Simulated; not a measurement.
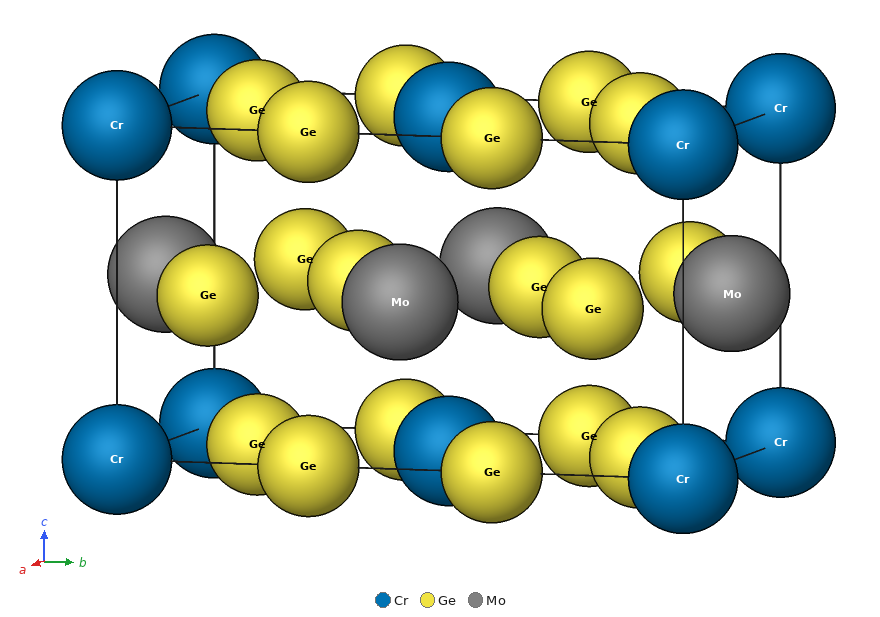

An orthographic spheres-only view of the structure, slightly off an axis. The lines enclose the conventional unit cell; boundary atoms appear with their images.

CrGe4Mo, space group Cmmm (No. 65), a = 4.656 Å, b = 8.186 Å, c = 4.654 Å, α = 90.00°, β = 90.00°, γ = 90.00°. The initial geometry was a structure type filled with these elements by a generator (whether the compound takes this form wasn't checked). Earlier steps of the study, as a rule a relaxation of our own, may have changed the cell and positions, so they can lie some per cent off the listed ones. The program was used for an electronic-structure calculation on it.

This one geometry was computed with an electronic-structure code (DFT, plane waves, PAW) at three levels of theory: r2SCAN, PBEsol and PBE.

### Which level gives the highest pressure at this volume, and what does that say about its equilibrium volume?

Highest: PBE (0.0 GPa), which points to the largest equilibrium volume. Lowest, with the smallest volume: PBEsol (-6.0 GPa). Levels within 0.5 GPa of each other can't be told apart.

### How does the band gap change with the level of theory?

All levels give a metal.

### Collect the results in a table.

| level | cutoff (eV) | k-mesh of the run's cell | gap (eV) | pressure (GPa) |
| --- | --- | --- | --- | --- |
| r2SCAN | 500 | 10×10×8 | metal | -4.1 |
| PBEsol | 420 | 10×10×8 | metal | -6.0 |
| PBE | 420 | 10×10×8 | metal | 0.0 |

Gaps are taken on the k-mesh, the band path or extra points of each run.

Wall times with 6 atoms in the input: PBE single point, 48 s; PBEsol single point, 50 s; r2SCAN single point, 85 s. They ran on 4 threads of Arm Neoverse V1. Launch command: `dft run input.yaml --threads 4 --pin off --max-ram 8192MiB --backend cpu --events-out ev --progress --plain --runs-dir out`. This isn't a like-for-like benchmark. The hosts were shared with other jobs. The program was a development build.
